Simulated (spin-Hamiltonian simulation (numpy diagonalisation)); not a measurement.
# VO²⁺: what one parameter does to the EPR spectrum

Both are simulated powder spectra of the vanadyl ion VO²⁺ at 9.8 GHz, from spin Hamiltonians that differ in one respect. The hyperfine coupling to ⁵¹V was multiplied by 0.60: A⊥(⁵¹V) = −177 MHz and A∥(⁵¹V) = −476 MHz before, A⊥(⁵¹V) = −106 MHz and A∥(⁵¹V) = −286 MHz after.

For spectrum 1: spin S = 1/2; g = 1.9711, 1.9725 and 1.9476 along x, y and z; A⊥(⁵¹V) = −177 MHz and A∥(⁵¹V) = −476 MHz.

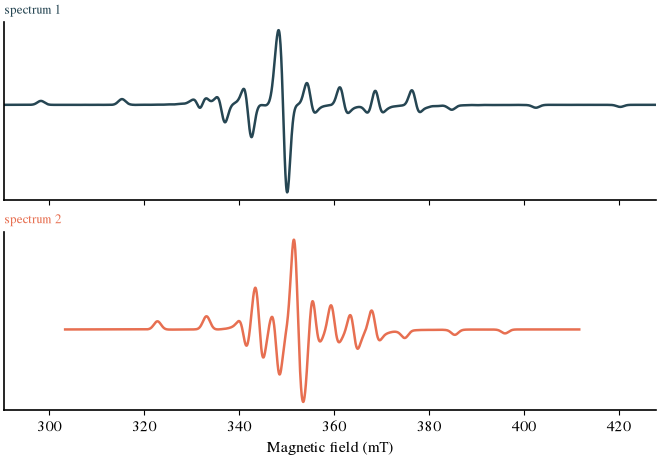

The splitting of the lines shrinks with the coupling.
